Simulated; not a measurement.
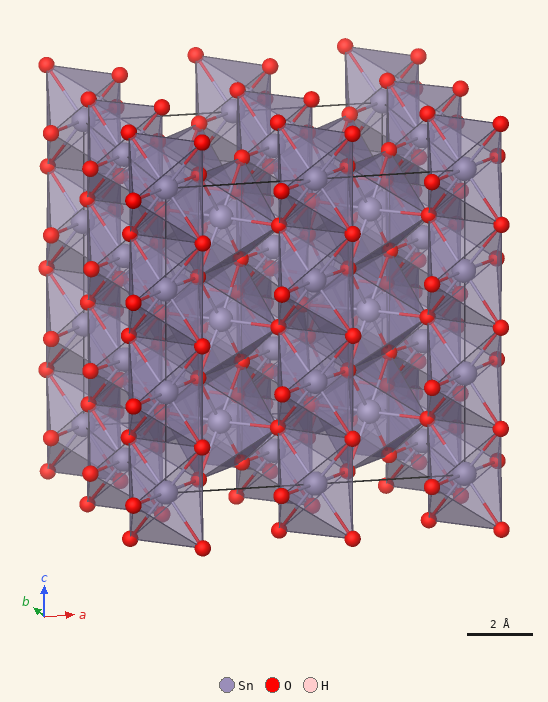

Figure 1. The starting structure (polyhedral view of the cell of the calculation, seen slightly off an axis; polyhedra are completed across the faces of the cell). An atom can appear more than once, as a periodic image.

**Sn24O48H: geometry relaxation (part 1 of 3)**

Sn24O48H (defect cell, 73 atoms in the cell), computed with DFT, PBEsol, PAW, plane waves.

## The input
```yaml
crystal:
  lattice:
    - [9.538092, 0.000000, 0.000000]
    - [0.000000, 9.538092, 0.000000]
    - [0.000000, 0.000000, 9.636303]
  atoms:
    - { symbol: Sn, position: [0.000561, 0.002305, 0.002722] }
    - { symbol: Sn, position: [0.001548, 0.999533, 0.332202] }
    - { symbol: Sn, position: [0.997954, 0.000755, 0.669049] }
    - { symbol: Sn, position: [0.997987, 0.500912, 0.000148] }
    - { symbol: Sn, position: [0.999579, 0.497159, 0.328410] }
    - { symbol: Sn, position: [0.999004, 0.499953, 0.667966] }
    - { symbol: Sn, position: [0.500053, 0.997728, 0.002061] }
    - { symbol: Sn, position: [0.501093, 0.002237, 0.335007] }
    - { symbol: Sn, position: [0.497045, 0.001216, 0.667638] }
    - { symbol: Sn, position: [0.499410, 0.502767, 0.998106] }
    - { symbol: Sn, position: [0.500911, 0.497380, 0.334134], spin: 0.2 }
    - { symbol: Sn, position: [0.498755, 0.499296, 0.666973], spin: 0.2 }
    - { symbol: Sn, position: [0.249581, 0.250208, 0.164559] }
    - { symbol: Sn, position: [0.253605, 0.250349, 0.498333] }
    - { symbol: Sn, position: [0.254306, 0.250380, 0.835027] }
    - { symbol: Sn, position: [0.249429, 0.751489, 0.163318] }
    - { symbol: Sn, position: [0.250886, 0.745167, 0.500167] }
    - { symbol: Sn, position: [0.248481, 0.752013, 0.832705] }
    - { symbol: Sn, position: [0.748751, 0.248352, 0.166930] }
    - { symbol: Sn, position: [0.746796, 0.246842, 0.499945], spin: 0.2 }
    - { symbol: Sn, position: [0.751551, 0.249171, 0.830461] }
    - { symbol: Sn, position: [0.749518, 0.752133, 0.165712] }
    - { symbol: Sn, position: [0.749827, 0.748271, 0.496712] }
    - { symbol: Sn, position: [0.749469, 0.749143, 0.832261] }
    - { symbol: O, position: [0.152307, 0.152623, 0.002132] }
    - { symbol: O, position: [0.151413, 0.156589, 0.334332] }
    - { symbol: O, position: [0.149713, 0.154347, 0.666118] }
    - { symbol: O, position: [0.153978, 0.654977, 0.000331] }
    - { symbol: O, position: [0.156874, 0.652384, 0.335476] }
    - { symbol: O, position: [0.152967, 0.653732, 0.668568] }
    - { symbol: O, position: [0.650891, 0.154807, 0.998529] }
    - { symbol: O, position: [0.651970, 0.151865, 0.330072] }
    - { symbol: O, position: [0.653251, 0.154768, 0.663324] }
    - { symbol: O, position: [0.654259, 0.649638, 0.999344] }
    - { symbol: O, position: [0.655579, 0.654113, 0.330506] }
    - { symbol: O, position: [0.654941, 0.651924, 0.664592] }
    - { symbol: O, position: [0.349847, 0.344927, 0.003214] }
    - { symbol: O, position: [0.349319, 0.344583, 0.334026] }
    - { symbol: O, position: [0.345818, 0.347325, 0.670421] }
    - { symbol: O, position: [0.346310, 0.852283, 0.002615] }
    - { symbol: O, position: [0.347971, 0.846991, 0.336882] }
    - { symbol: O, position: [0.346191, 0.845879, 0.664524] }
    - { symbol: O, position: [0.843017, 0.347892, 0.996920] }
    - { symbol: O, position: [0.842349, 0.344616, 0.334451] }
    - { symbol: O, position: [0.847151, 0.350177, 0.666956] }
    - { symbol: O, position: [0.848580, 0.845934, 0.002952] }
    - { symbol: O, position: [0.849214, 0.846137, 0.327944] }
    - { symbol: O, position: [0.849602, 0.848640, 0.667167] }
    - { symbol: O, position: [0.097670, 0.402419, 0.171021] }
    - { symbol: O, position: [0.096123, 0.403165, 0.497671] }
    - { symbol: O, position: [0.099379, 0.404419, 0.835465] }
    - { symbol: O, position: [0.094708, 0.903620, 0.165988] }
    - { symbol: O, position: [0.094583, 0.901598, 0.498135] }
    - { symbol: O, position: [0.096812, 0.903123, 0.835061] }
    - { symbol: O, position: [0.598739, 0.402710, 0.166318] }
    - { symbol: O, position: [0.559508, 0.364224, 0.504545], spin: 0.2 }
    - { symbol: O, position: [0.600383, 0.400057, 0.833948] }
    - { symbol: O, position: [0.597961, 0.902925, 0.163908] }
    - { symbol: O, position: [0.600843, 0.904707, 0.500968] }
    - { symbol: O, position: [0.598643, 0.903758, 0.835623] }
    - { symbol: O, position: [0.402982, 0.099817, 0.168696] }
    - { symbol: O, position: [0.403378, 0.094141, 0.499346] }
    - { symbol: O, position: [0.406152, 0.097433, 0.831988] }
    - { symbol: O, position: [0.403717, 0.593243, 0.165455] }
    - { symbol: O, position: [0.403144, 0.596807, 0.501418] }
    - { symbol: O, position: [0.400995, 0.597652, 0.832745] }
    - { symbol: O, position: [0.902740, 0.096795, 0.167848] }
    - { symbol: O, position: [0.903219, 0.097372, 0.500988] }
    - { symbol: O, position: [0.906071, 0.092386, 0.836101] }
    - { symbol: O, position: [0.905848, 0.596209, 0.165475] }
    - { symbol: O, position: [0.903573, 0.596115, 0.499566] }
    - { symbol: O, position: [0.902526, 0.598725, 0.837579] }
    - { symbol: H, position: [0.637061, 0.447759, 0.501510], spin: 0.2 }
  symmetry: { detect: false }
kpoints:
  mp_grid: { grid: [1, 1, 1], shift: [0.25, 0.25, 0.25] }
hamiltonian:
  xc: pbesol
magnetization:
  spin_polarized: true
scf:
  occupations: { method: fermi_dirac, width: 0.01 }
relax:
  f_tol: 0.03
  max_steps: 80
  escape_saddle: false
  adjacent_minimum: "off"
output:
  forces: true
  eigenvalues: true
  populations: true
  write_density: true
  write_potential: true
  elf: true
  volumetric_format: npy
```

Command:
```bash
dft run in.yaml --threads 4 --pin off --max-ram 61750MiB --runs-dir r --events-out ev --progress --plain --backend cuda --devices 0, --max-vram 37GiB
```

## Log
```
Pseudopotentials: kind: paw
Functional definition: PBEsol
  exchange = pbesol_x
  correlation = pbesol_c
Crystal: 73 atoms, lattice volume = 876.665 Å³
Basis set: ecut = 420 eV, 17113 PW (Γ), exchange–correlation on 128×128×144 points (8 copies of the dense FFT grid, shifted against one another)
Bands: 386, of which v1, the nominal top of the filled ones, is band 313 counted from 1 (312 counted from 0)
Symmetry: 1 space group operations
k-points: 1
Non-local potential: Sn, projectors of the file, l = 0: 2, l = 1: 2, l = 2: 2, l = 3: 2
Non-local potential: O, projectors of the file, l = 0: 2, l = 1: 2, l = 2: 1
Non-local potential: H, projectors of the file, l = 0: 2, l = 1: 1
PAW form: soft (Blöchl's): semilocal exchange-correlation on the pseudo side does not see the compensation charge
PAW frozen core: Sn, regenerated for the run's functional, and the local potential with it (the file was generated under x = pbe(κ = 0.804, μ = 0.2195149727645171), c = pbe(β = 0.06672455060314922))
PAW frozen core: O, regenerated for the run's functional, and the local potential with it (the file was generated under x = pbe(κ = 0.804, μ = 0.2195149727645171), c = pbe(β = 0.06672455060314922))
PAW one-centre angular grid: Sn, 590 points (default); XC on 64 Gauss nodes
PAW one-centre angular grid: O, 110 points (default); XC on 64 Gauss nodes
PAW one-centre angular grid: H, 110 points (default); XC on 64 Gauss nodes
Initial density: superposition of atomic densities (chi_scale 0.1, normalization cell, long waves kept (reshape's long-wave potential 0.08 eV rms))
Starting moments: Σ|m| = 1 μB on 5 of 73 sites
Initial wavefunctions: pseudopotential atomic-orbital guess
Functional: x = pbesol(κ = 0.804, μ = 0.12345679012345678), c = pbesol(β = 0.046)
SCF iter   1: F=—  HF=-169739.456379 eV  |F-HF|=—  |Δ(HF+E_count)|=         —  Δρ=3.99e-2 (↑3.90e-2 ↓3.99e-2)  dr2=3.79e1  dr2_m=1.34e-1  M=0.473 μB ∫|m|=0.509 μB  β_m=0.30  ethr=3.10e-3  ⟨swp⟩=5.0  Hψ=2775  notcnv=0  defer=61
preconditioner: auto → Kerker (q_TF=auto, 2.579 Å⁻¹)  [metal: Δε(μ)=0.021 eV  Ē_g=19.868 eV  σ=0.010 eV  W_gap=0.47  n_scr=250 (ndim 8)  ℏωp=31.4 eV  f_vac=0.000  D(μ)=38.83/eV (n_scr^D=340)]
spin=Collinear: Kerker preconditioning applied to the charge; magnetization (m = ρ↑ − ρ↓) channel mixes plain (no charge-response kernel on spin).
SCF iter   2: F=—  HF=-169734.150111 eV  |F-HF|=—  |Δ(HF+E_count)|=    5.31e0  Δρ=2.82e-2 (↑2.74e-2 ↓2.82e-2)  dr2=1.80e1  dr2_m=6.75e-2  M=0.465 μB ∫|m|=0.499 μB  β_m=0.30  ethr=3.10e-3  ⟨swp⟩=2.0  Hψ=898  notcnv=0  defer=136
SCF iter   3: F=—  HF=-169729.699970 eV  |F-HF|=—  |Δ(HF+E_count)|=    4.45e0  Δρ=1.14e-2 (↑1.06e-2 ↓1.14e-2)  dr2=2.40e0  dr2_m=3.34e-2  M=0.502 μB ∫|m|=0.535 μB  β_m=0.30  ethr=2.87e-3  ⟨swp⟩=3.0  Hψ=938  notcnv=0  defer=136
SCF iter   4: F=—  HF=-169729.200100 eV  |F-HF|=—  |Δ(HF+E_count)|=   5.00e-1  Δρ=3.60e-3 (↑3.60e-3 ↓2.95e-3)  dr2=3.83e-1  dr2_m=1.68e-2  M=0.509 μB ∫|m|=0.543 μB  β_m=0.30  ethr=3.83e-4  ⟨swp⟩=4.0  Hψ=1532  notcnv=0  defer=132
SCF iter   5: F=—  HF=-169729.223814 eV  |F-HF|=—  |Δ(HF+E_count)|=   2.37e-2  Δρ=2.82e-3 (↑2.82e-3 ↓2.41e-3)  dr2=2.63e-1  dr2_m=8.60e-3  M=0.508 μB ∫|m|=0.544 μB  β_m=0.30  ethr=6.13e-5  ⟨swp⟩=2.0  Hψ=654  notcnv=0  defer=132
SCF iter   6: F=—  HF=-169729.252192 eV  |F-HF|=—  |Δ(HF+E_count)|=   2.84e-2  Δρ=1.15e-3 (↑1.10e-3 ↓1.15e-3)  dr2=4.73e-2  dr2_m=4.31e-3  M=0.532 μB ∫|m|=0.570 μB  β_m=0.30  ethr=4.21e-5  ⟨swp⟩=4.0  Hψ=961  notcnv=0  defer=132
SCF iter   7: F=—  HF=-169729.244663 eV  |F-HF|=—  |Δ(HF+E_count)|=   7.53e-3  Δρ=7.65e-4 (↑7.65e-4 ↓7.58e-4)  dr2=2.37e-2  dr2_m=2.26e-3  M=0.543 μB ∫|m|=0.582 μB  β_m=0.30  ethr=7.57e-6  ⟨swp⟩=2.5  Hψ=1406  notcnv=0  defer=132
SCF iter   8: F=—  HF=-169729.245558 eV  |F-HF|=—  |Δ(HF+E_count)|=   8.95e-4  Δρ=5.40e-4 (↑5.40e-4 ↓5.40e-4)  dr2=1.36e-2  dr2_m=1.20e-3  M=0.556 μB ∫|m|=0.597 μB  β_m=0.30  ethr=3.80e-6  ⟨swp⟩=2.5  Hψ=1113  notcnv=0  defer=132
SCF iter   9: F=—  HF=-169729.247727 eV  |F-HF|=—  |Δ(HF+E_count)|=   2.17e-3  Δρ=3.61e-4 (↑3.61e-4 ↓3.57e-4)  dr2=4.08e-3  dr2_m=6.79e-4  M=0.574 μB ∫|m|=0.616 μB  β_m=0.30  ethr=2.18e-6  ⟨swp⟩=2.5  Hψ=1012  notcnv=0  defer=132
SCF iter  10: F=—  HF=-169729.247548 eV  |F-HF|=—  |Δ(HF+E_count)|=   1.78e-4  Δρ=2.69e-4 (↑2.69e-4 ↓2.66e-4)  dr2=2.08e-3  dr2_m=4.00e-4  M=0.589 μB ∫|m|=0.632 μB  β_m=1.00  ethr=6.53e-7  ⟨swp⟩=1.5  Hψ=851  notcnv=0  defer=132
SCF iter  11: F=—  HF=-169729.248315 eV  |F-HF|=—  |Δ(HF+E_count)|=   7.67e-4  Δρ=1.46e-4 (↑1.46e-4 ↓1.18e-4)  dr2=5.62e-4  dr2_m=6.16e-5  M=0.631 μB ∫|m|=0.679 μB  β_m=0.30  ethr=3.33e-7  ⟨swp⟩=2.0  Hψ=1278  notcnv=0  defer=132
SCF iter  12: F=—  HF=-169729.247962 eV  |F-HF|=—  |Δ(HF+E_count)|=   3.53e-4  Δρ=1.14e-4 (↑1.14e-4 ↓9.56e-5)  dr2=2.31e-4  dr2_m=5.68e-5  M=0.643 μB ∫|m|=0.692 μB  β_m=0.30  ethr=8.99e-8  ⟨swp⟩=2.0  Hψ=1264  notcnv=0  defer=132
Mixer restart at iter 12: flushing history
spin-set hold released at iteration 12 (site moments contracting): the magnetisation degrees of freedom join the quasi-Newton model from the next iteration; the mixer history was flushed
SCF iter  13: F=—  HF=-169729.248017 eV  |F-HF|=—  |Δ(HF+E_count)|=   5.54e-5  Δρ=9.95e-5 (↑9.95e-5 ↓8.43e-5)  dr2=1.84e-4  dr2_m=5.08e-5  M=0.653 μB ∫|m|=0.703 μB  β_m=0.57  ethr=3.69e-8  ⟨swp⟩=1.5  Hψ=641  notcnv=0  defer=132
preconditioner: auto → Resta (q_TF=auto, 2.579 Å⁻¹)  ε∞=3.6  [insulator: Δε(μ)=0.031 eV  Ē_g=19.388 eV  σ=0.010 eV  W_gap=0.65  n_scr=250 (ndim 8)  ℏωp=31.4 eV  f_vac=0.023  D(μ)=28.66/eV (n_scr^D=202)  ε∞_Penn≈3.6]
spin=Collinear: Resta preconditioning applied to the charge; magnetization (m = ρ↑ − ρ↓) channel mixes plain (no charge-response kernel on spin).
SCF iter  14: F=—  HF=-169729.248111 eV  |F-HF|=—  |Δ(HF+E_count)|=   9.33e-5  Δρ=5.73e-5 (↑5.32e-5 ↓5.73e-5)  dr2=2.78e-5  dr2_m=2.09e-5  M=0.697 μB ∫|m|=0.752 μB  β_m=0.81  ethr=2.95e-8  ⟨swp⟩=2.0  Hψ=1266  notcnv=0  defer=132
SCF iter  15: F=—  HF=-169729.248140 eV  |F-HF|=—  |Δ(HF+E_count)|=   2.98e-5  Δρ=4.15e-5 (↑4.15e-5 ↓3.17e-5)  dr2=2.12e-5  dr2_m=5.55e-6  M=0.726 μB ∫|m|=0.784 μB  β_m=0.79  ethr=3.60e-9  ⟨swp⟩=24.0  Hψ=9533  notcnv=0
SCF iter  16: F=—  HF=-169729.248144 eV  |F-HF|=—  |Δ(HF+E_count)|=   3.12e-6  Δρ=1.52e-5 (↑1.20e-5 ↓1.52e-5)  dr2=1.51e-6  dr2_m=1.12e-6  M=0.738 μB ∫|m|=0.798 μB  β_m=0.88  ethr=3.40e-9  ⟨swp⟩=12.5  Hψ=7107  notcnv=0
SCF iter  17: F=-169729.248145 eV  HF=-169729.248145 eV  |F-HF|=4.07e-7  |Δ(HF+E_count)|=   1.67e-6  Δρ=6.18e-6 (↑6.18e-6 ↓5.16e-6)  dr2=5.89e-7  dr2_m=9.55e-8  M=0.746 μB ∫|m|=0.806 μB  ethr=2.42e-10  ⟨swp⟩=10.5  Hψ=5940  notcnv=0
SCF 1 converged in 17 iterations: F = -169729.248145 eV  dr2 = 5.89e-7
  greatest PAW one-centre occupation: 0.997 electrons in one spin orbital (limit 2), on the Sn atom at site 0 (counted from 0), in its partial waves of l = 2
relax step   1: F+E_penalty+E_count = -169729.24814479 eV  Δ(F+E_penalty+E_count) = +0.000e0 eV  max|allowed force component| = 3.120e0 eV/Å  Δτ_max = 0.0000 Å  (17 SCF iters, dr2 threshold 2.25e-5 eV, accepted)
Initial density: handed on by an earlier stage of this run
Starting moments: Σ|m| = 1 μB on 5 of 73 sites; this step starts from the density that it was given
Initial wavefunctions: those handed on with the density
iter 1 solved again at ethr=8.11e-5 eV; its pass at ethr=3.10e-3 eV (dr2=5.07e-1 eV) is discarded
preconditioner: auto → Resta (q_TF=auto, 2.579 Å⁻¹)  ε∞=3.6  [insulator: Δε(μ)=0.025 eV  Ē_g=19.437 eV  σ=0.010 eV  W_gap=0.55  n_scr=250 (ndim 8)  ℏωp=31.4 eV  f_vac=0.022  D(μ)=35.02/eV (n_scr^D=256)  ε∞_Penn≈3.6]
spin=Collinear: Resta preconditioning applied to the charge; magnetization (m = ρ↑ − ρ↓) channel mixes plain (no charge-response kernel on spin).
WARN: the starting moments were not kept: the SCF closed with an absolute magnetisation of 1.8e-2 μB, where they sum to 1 μB in size (5 sites). That is at most 0.1 of that sum. Measured as dr2_m measures the in/out step, that magnetisation stands 4.3e-6 eV from none, at or under the dr2_threshold of 1.0e-4 eV: it is no larger than a step whose dr2_m would equal this threshold. The system may hold
relax step   2: F+E_penalty+E_count = -169731.29141821 eV  Δ(F+E_penalty+E_count) = -2.043e0 eV  max|allowed force component| = 2.418e0 eV/Å  Δτ_max = 0.1908 Å  (10 SCF iters, dr2 threshold 1.00e-4 eV, accepted)
preconditioner: auto → Kerker (q_TF=auto, 2.579 Å⁻¹)  [metal: Δε(μ)=0.001 eV  Ē_g=19.455 eV  σ=0.010 eV  W_gap=0.02  n_scr=250 (ndim 8)  ℏωp=31.4 eV  f_vac=0.023  D(μ)=49.97/eV (n_scr^D=468)]
spin=Collinear: Kerker preconditioning applied to the charge; magnetization (m = ρ↑ − ρ↓) channel mixes plain (no charge-response kernel on spin).
the starting moments were not kept: the SCF closed with an absolute magnetisation of 1.1e-3 μB, where they sum to 1 μB in size (5 sites). That is at most 0.1 of that sum. Measured as dr2_m measures the in/out step, that magnetisation stands 1.6e-8 eV from none, at or under the dr2_threshold of 1.0e-4 eV: it is no larger than a step whose dr2_m would equal this threshold.
relax step   3: F+E_penalty+E_count = -169731.87603928 eV  Δ(F+E_penalty+E_count) = -5.846e-1 eV  max|allowed force component| = 9.168e-1 eV/Å  Δτ_max = 0.1948 Å  (8 SCF iters, dr2 threshold 1.00e-4 eV, accepted)
preconditioner: auto → Kerker (q_TF=auto, 2.579 Å⁻¹)  [metal: Δε(μ)=0.000 eV  Ē_g=19.457 eV  σ=0.010 eV  W_gap=0.00  n_scr=250 (ndim 8)  ℏωp=31.4 eV  f_vac=0.023  D(μ)=50.00/eV (n_scr^D=468)]
spin=Collinear: Kerker preconditioning applied to the charge; magnetization (m = ρ↑ − ρ↓) channel mixes plain (no charge-response kernel on spin).
the starting moments were not kept: the SCF closed with an absolute magnetisation of 4.6e-4 μB, where they sum to 1 μB in size (5 sites). That is at most 0.1 of that sum. Measured as dr2_m measures the in/out step, that magnetisation stands 4.9e-9 eV from none, at or under the dr2_threshold of 1.0e-4 eV: it is no larger than a step whose dr2_m would equal this threshold.
```

The PBEsol relaxation behind this (73 atoms in its input) took 48 s on one NVIDIA H100 GPU, with 4 threads of AMD EPYC 7R13. The host was shared with other jobs. The program was a development build.
